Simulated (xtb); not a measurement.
# Geometry relaxation, with input and output: SiNH3BrOF (part 1 of 4)

The run: geometry relaxation of SiNH3BrOF. Method and program: GFN2-xTB (xtb 6.7.1).

The geometry: force field.

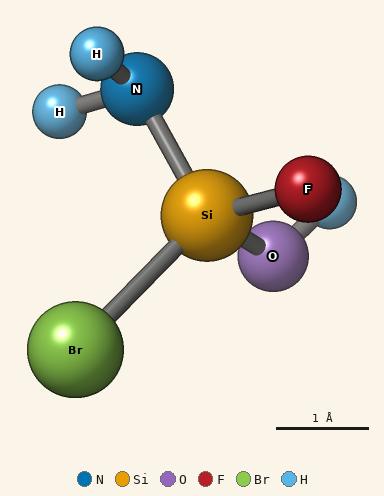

Figure 1. The structure as given in the input (ball-and-stick view, seen at a tilt). Bond lengths as drawn: Br–Si 2.18 Å, F–Si 1.58 Å, H–N 1.03 to 1.06 Å, H–O 0.94 Å, N–Si 1.65 Å and O–Si 1.61 Å.

**The input (struc.sdf)**
```

     RDKit          3D

  8  7  0  0  0  0  0  0  0  0999 V2000
   -1.0676   -0.1193    0.4457 N   0  0  0  0  0  0  0  0  0  0  0  0
    0.3366    0.0899   -0.3900 Si  0  0  1  0  0  4  0  0  0  0  0  0
    1.3540   -0.8525    0.4300 O   0  0  0  0  0  0  0  0  0  0  0  0
    0.2180   -0.4614   -1.8658 F   0  0  0  0  0  0  0  0  0  0  0  0
    0.9323    2.1845   -0.3736 Br  0  0  0  0  0  0  0  0  0  0  0  0
   -1.0291    0.4416    1.3124 H   0  0  0  0  0  0  0  0  0  0  0  0
   -1.7992    0.4234   -0.0935 H   0  0  0  0  0  0  0  0  0  0  0  0
    1.1473   -1.7634    0.4790 H   0  0  0  0  0  0  0  0  0  0  0  0
  2  1  1  0
  3  2  1  0
  2  4  1  6
  5  2  1  0
  6  1  1  0
  7  1  1  0
  8  3  1  0
M  END
$$$$
```

**File input.inp**
```
$chrg 0
$spin 0
$end
```

Machine: 1 thread of Intel Xeon (Granite Rapids), 96 GiB of memory available, shared host.

Command:
```bash
xtb struc.sdf --json --ohess -I input.inp > run.log
```

**The program's output**
```
* xtb version 6.7.1
   ID    Z sym.   atoms
    1    7 N      1
    2   14 Si     2
    3    8 O      3
    4    9 F      4
    5   35 Br     5
    6    1 H      6-8

           -------------------------------------------------
          |                Calculation Setup                |
           -------------------------------------------------

          program call               : xtb struc.sdf --json --ohess -I input.inp
          coordinate file            : struc.sdf
          omp threads                :                     1

           -------------------------------------------------
          |                 G F N 2 - x T B                 |
           -------------------------------------------------

      * Hamiltonian:
        H0-scaling (s, p, d)           1.850000    2.230000    2.230000
        zeta-weighting                 0.500000
      * Dispersion:
        s8                             2.700000
        a1                             0.520000
        a2                             5.000000
        s9                             5.000000
      * Repulsion:
        kExp                           1.500000    1.000000
        rExp                           1.000000
      * Coulomb:
        alpha                          2.000000
        third order                    shell-resolved
        anisotropic                    true
        a3                             3.000000
        a5                             4.000000
        cn-shift                       1.200000
        cn-exp                         4.000000
        max-rad                        5.000000

          ...................................................
          :                      SETUP                      :
          :.................................................:
          :  # basis functions                  35          :
          :  # atomic orbitals                  33          :
          :  # shells                           15          :
          :  # electrons                        32          :
          :  max. iterations                   250          :
          :  Hamiltonian                  GFN2-xTB          :
          :  restarted?                      false          :
          :  GBSA solvation                  false          :
          :  PC potential                    false          :
          :  electronic temp.          300.0000000     K    :
          :  accuracy                    1.0000000          :
          :  -> integral cutoff          0.2500000E+02      :
          :  -> integral neglect         0.1000000E-07      :
          :  -> SCF convergence          0.1000000E-05 Eh   :
          :  -> wf. convergence          0.1000000E-03 e    :
          :  Broyden damping             0.4000000          :
          :  net charge                          0          :
          :  unpaired electrons                  0          :
          ...................................................

 iter      E             dE          RMSdq      gap      omega  full diag
   1    -19.2582731 -0.192583E+02  0.776E+00    7.25       0.0  T
   2    -19.3179509 -0.596778E-01  0.413E+00    7.30       1.0  T
   3    -19.3220866 -0.413577E-02  0.217E+00    7.60       1.0  T
   4    -19.3207922  0.129446E-02  0.193E+00    6.96       1.0  T
   5    -19.3307864 -0.999423E-02  0.949E-01    7.25       1.0  T
   6    -19.3314831 -0.696736E-03  0.535E-01    7.27       1.0  T
   7    -19.3318225 -0.339386E-03  0.223E-01    7.26       1.0  T
   8    -19.3318481 -0.256167E-04  0.104E-01    7.24       1.0  T
   9    -19.3318769 -0.287554E-04  0.448E-02    7.26       1.0  T
  10    -19.3318851 -0.819858E-05  0.141E-02    7.26       2.5  T
  11    -19.3318848  0.245277E-06  0.116E-02    7.25       3.0  T
  12    -19.3318853 -0.403306E-06  0.495E-03    7.26       7.1  T
  13    -19.3318853 -0.956288E-07  0.906E-04    7.26      39.0  T
  14    -19.3318853  0.163886E-08  0.687E-04    7.26      51.5  T

   *** convergence criteria satisfied after 14 iterations ***

         #    Occupation            Energy/Eh            Energy/eV
      -------------------------------------------------------------
         1        2.0000           -0.8977863             -24.4300
       ...           ...                  ...                  ...
        10        2.0000           -0.5270497             -14.3418
        11        2.0000           -0.5039174             -13.7123
        12        2.0000           -0.4941783             -13.4473
        13        2.0000           -0.4859514             -13.2234
        14        2.0000           -0.4480130             -12.1911
        15        2.0000           -0.4390430             -11.9470
        16        2.0000           -0.4297063             -11.6929 (HOMO)
        17                         -0.1630825              -4.4377 (LUMO)
        18                         -0.1386707              -3.7734
        19                         -0.1118951              -3.0448
        20                         -0.0461085              -1.2547
        21                          0.0212072               0.5771
       ...                                ...                  ...
        33                          1.1767888              32.0221
      -------------------------------------------------------------
                  HL-Gap            0.2666238 Eh            7.2552 eV
             Fermi-level           -0.2963944 Eh           -8.0653 eV

 SCC (total)                   0 d,  0 h,  0 min,  0.005 sec
 SCC setup                      ...        0 min,  0.000 sec (  1.225%)
 Dispersion                     ...        0 min,  0.000 sec (  2.436%)
 classical contributions        ...        0 min,  0.000 sec (  0.207%)
 integral evaluation            ...        0 min,  0.001 sec ( 15.146%)
 iterations                     ...        0 min,  0.003 sec ( 52.738%)
 molecular gradient             ...        0 min,  0.001 sec ( 27.097%)
 printout                       ...        0 min,  0.000 sec (  1.008%)

         :::::::::::::::::::::::::::::::::::::::::::::::::::::
         ::                     SUMMARY                     ::
         :::::::::::::::::::::::::::::::::::::::::::::::::::::
         :: total energy             -19.213710991194 Eh    ::
         :: gradient norm              0.114431057327 Eh/a0 ::
         :: HOMO-LUMO gap              7.255202921229 eV    ::
         ::.................................................::
         :: SCC energy               -19.331882271956 Eh    ::
         :: -> isotropic ES            0.071634217126 Eh    ::
         :: -> anisotropic ES         -0.004174061506 Eh    ::
         :: -> anisotropic XC         -0.017996504386 Eh    ::
         :: -> dispersion             -0.005468166759 Eh    ::
         :: repulsion energy           0.118171280762 Eh    ::
         :: add. restraining           0.000000000000 Eh    ::
         :: total charge              -0.000000000000 e     ::
         :::::::::::::::::::::::::::::::::::::::::::::::::::::

      -----------------------------------------------------------
     |                   =====================                   |
     |                        A N C O P T                        |
     |                   =====================                   |
     |               Approximate Normal Coordinate               |
     |                Rational Function Optimizer                |
      -----------------------------------------------------------
      -----------------------------------------------------------
     |                   =====================                   |
     |                        A N C O P T                        |
     |                   =====================                   |
     |               Approximate Normal Coordinate               |
     |                Rational Function Optimizer                |
      -----------------------------------------------------------

          ...................................................
          :                      SETUP                      :
          :.................................................:
          :   optimization level            normal          :
          :   max. optcycles                   200          :
          :   ANC micro-cycles                  20          :
          :   degrees of freedom                18          :
          :.................................................:
          :   RF solver                   davidson          :
          :   write xtbopt.log                true          :
          :   linear?                        false          :
          :   energy convergence         0.5000000E-05 Eh   :
          :   grad. convergence          0.1000000E-02 Eh/α :
          :   maxmium RF displ.          1.0000000          :
          :   Hlow (freq-cutoff)         0.1000000E-01      :
          :   Hmax (freq-cutoff)         5.0000000          :
          :   S6 in model hess.         20.0000000          :
          ...................................................

generating ANC from exact Hessian ...
Using Lindh-Hessian (1995)
 Shifting diagonal of input Hessian by    2.1159293153662200E-003
 Lowest  eigenvalues of input Hessian
    0.000000    0.000000    0.000000    0.000000    0.000000    0.000000
    0.010000    0.014983    0.032797    0.036039    0.075182    0.076506
    0.115647    0.138778    0.186330    0.210046    0.267138    0.453836
 Highest eigenvalues
    0.927661    1.125636    1.171258    1.464843    1.864565    2.087313

........................................................................
.............................. CYCLE    1 ..............................
........................................................................

 iter      E             dE          RMSdq      gap      omega  full diag
   1    -19.3318853 -0.193319E+02  0.801E-05    7.26       0.0  T
   2    -19.3318853 -0.320810E-11  0.605E-05    7.26     584.6  T
   3    -19.3318853  0.504485E-12  0.328E-05    7.26    1076.3  T
     SCC iter.                  ...        0 min,  0.001 sec
     gradient                   ...        0 min,  0.001 sec
 * total energy  :   -19.2137110 Eh     change       -0.2009088E-08 Eh
   gradient norm :     0.1144311 Eh/α   predicted     0.0000000E+00 (-100.00%)
   displ. norm   :     0.4360172 α      lambda       -0.1972657E-01
   maximum displ.:     0.3402810 α      in ANC's #1, #7, #4, ...

........................................................................
.............................. CYCLE    2 ..............................
........................................................................

 iter      E             dE          RMSdq      gap      omega  full diag
   1    -19.3351815 -0.193352E+02  0.909E-01    7.21       0.0  T
   2    -19.3352895 -0.108039E-03  0.622E-01    7.24       1.0  T
   3    -19.3349312  0.358283E-03  0.268E-01    7.16       1.0  T
   4    -19.3353563 -0.425071E-03  0.746E-02    7.22       1.0  T
   5    -19.3353593 -0.304545E-05  0.422E-02    7.22       1.0  T
   6    -19.3353601 -0.712130E-06  0.240E-02    7.22       1.5  T
   7    -19.3353606 -0.516294E-06  0.116E-02    7.22       3.0  T
   8    -19.3353607 -0.112377E-06  0.454E-03    7.22       7.8  T
   9    -19.3353607 -0.326346E-08  0.148E-03    7.22      24.0  T
  10    -19.3353607 -0.484395E-08  0.577E-04    7.22      61.3  T
  11    -19.3353607 -0.246413E-09  0.345E-04    7.22     102.6  T
     SCC iter.                  ...        0 min,  0.002 sec
     gradient                   ...        0 min,  0.001 sec
 * total energy  :   -19.2274551 Eh     change       -0.1374413E-01 Eh
   gradient norm :     0.0471908 Eh/α   predicted    -0.1173841E-01 ( -14.59%)
   displ. norm   :     0.3307752 α      lambda       -0.7523463E-02
   maximum displ.:     0.2305273 α      in ANC's #1, #4, #9, ...

........................................................................
.............................. CYCLE    3 ..............................
........................................................................

 iter      E             dE          RMSdq      gap      omega  full diag
   1    -19.3400124 -0.193400E+02  0.823E-01    7.37       0.0  T
   2    -19.3401995 -0.187135E-03  0.640E-01    7.37       1.0  T
   3    -19.3401975  0.203529E-05  0.322E-01    7.35       1.0  T
   4    -19.3401785  0.190495E-04  0.121E-01    7.40       1.0  T
   5    -19.3402618 -0.833853E-04  0.842E-02    7.37       1.0  T
   6    -19.3402650 -0.317369E-05  0.717E-02    7.37       1.0  T
   7    -19.3402732 -0.821127E-05  0.251E-02    7.37       1.4  T
   8    -19.3402739 -0.670799E-06  0.759E-03    7.37       4.7  T
   9    -19.3402739 -0.255363E-07  0.364E-03    7.37       9.7  T
  10    -19.3402739 -0.688212E-08  0.132E-03    7.37      26.8  T
  11    -19.3402739 -0.125517E-08  0.668E-04    7.37      52.9  T
  12    -19.3402739 -0.329702E-09  0.329E-04    7.37     107.5  T
     SCC iter.                  ...        0 min,  0.002 sec
     gradient                   ...        0 min,  0.001 sec
 * total energy  :   -19.2318614 Eh     change       -0.4406274E-02 Eh
   gradient norm :     0.0228633 Eh/α   predicted    -0.4173317E-02 (  -5.29%)
   displ. norm   :     0.3628781 α      lambda       -0.2770020E-02
   maximum displ.:     0.3424803 α      in ANC's #1, #7, #9, ...

........................................................................
.............................. CYCLE    4 ..............................
........................................................................

 iter      E             dE          RMSdq      gap      omega  full diag
   1    -19.3372690 -0.193373E+02  0.765E-01    7.01       0.0  T
   2    -19.3373823 -0.113284E-03  0.458E-01    7.02       1.0  T
   3    -19.3374004 -0.180554E-04  0.204E-01    7.00       1.0  T
   4    -19.3373957  0.470441E-05  0.769E-02    7.03       1.0  T
   5    -19.3374156 -0.199366E-04  0.478E-02    7.01       1.0  T
   6    -19.3374161 -0.463434E-06  0.451E-02    7.02       1.0  T
   7    -19.3374195 -0.344160E-05  0.170E-02    7.02       2.1  T
   8    -19.3374198 -0.252547E-06  0.670E-03    7.02       5.3  T
   9    -19.3374198 -0.193554E-07  0.422E-03    7.02       8.4  T
  10    -19.3374198 -0.227744E-07  0.211E-03    7.02      16.7  T
  11    -19.3374198 -0.484442E-08  0.958E-04    7.02      36.9  T
  12    -19.3374198 -0.693003E-09  0.339E-04    7.02     104.3  T
     SCC iter.                  ...        0 min,  0.002 sec
     gradient                   ...        0 min,  0.001 sec
 * total energy  :   -19.2329907 Eh     change       -0.1129324E-02 Eh
   gradient norm :     0.0195937 Eh/α   predicted    -0.1567391E-02 (  38.79%)
   displ. norm   :     0.0751291 α      lambda       -0.9543310E-03
   maximum displ.:     0.0389396 α      in ANC's #9, #6, #11, ...

........................................................................
.............................. CYCLE    5 ..............................
........................................................................

 iter      E             dE          RMSdq      gap      omega  full diag
   1    -19.3409159 -0.193409E+02  0.207E-01    7.15       0.0  T
   2    -19.3409441 -0.282031E-04  0.130E-01    7.15       1.0  T
   3    -19.3409465 -0.237768E-05  0.810E-02    7.15       1.0  T
   4    -19.3409469 -0.395441E-06  0.336E-02    7.15       1.1  T
   5    -19.3409486 -0.172027E-05  0.228E-02    7.15       1.6  T
   6    -19.3409489 -0.262484E-06  0.234E-02    7.15       1.5  T
   7    -19.3409498 -0.922074E-06  0.100E-02    7.15       3.5  T
   8    -19.3409499 -0.846585E-07  0.933E-04    7.15      37.9  T
   9    -19.3409499 -0.131823E-09  0.414E-04    7.15      85.3  T
     SCC iter.                  ...        0 min,  0.001 sec
     gradient                   ...        0 min,  0.001 sec
 * total energy  :   -19.2337179 Eh     change       -0.7272073E-03 Eh
   gradient norm :     0.0138569 Eh/α   predicted    -0.4798592E-03 ( -34.01%)
   displ. norm   :     0.1364320 α      lambda       -0.9749875E-03
   maximum displ.:     0.0637643 α      in ANC's #5, #6, #9, ...
```

The xtb run behind this (8 atoms in its input) needed 0.26 s of wall time on one thread of Intel Xeon 6975P-C (Granite Rapids). The machine was shared, so the time is rough.
